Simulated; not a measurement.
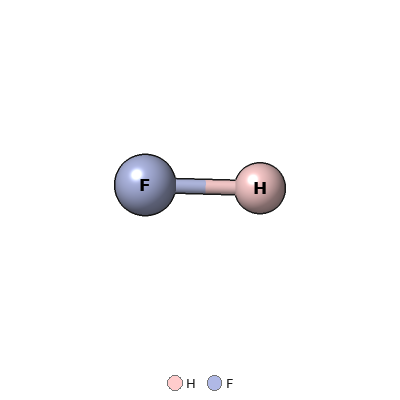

(Drawn from a calculation with the program.)

A ball-and-stick model of a molecule.

Which formula does it have?

HF, 2 atoms: 1 hydrogen and 1 fluorine.

Which point group does it belong to?

C∞v.

Count the bonded pairs by element.

1 F–H. Sticks follow a distance rule.

Run time: the PBE0-D4/def2-TZVP relaxation behind this (2 atoms in its input) took 0.5 s (wall time) on 8 threads of Arm Neoverse V2. The host was shared with other jobs. The program was a development build.
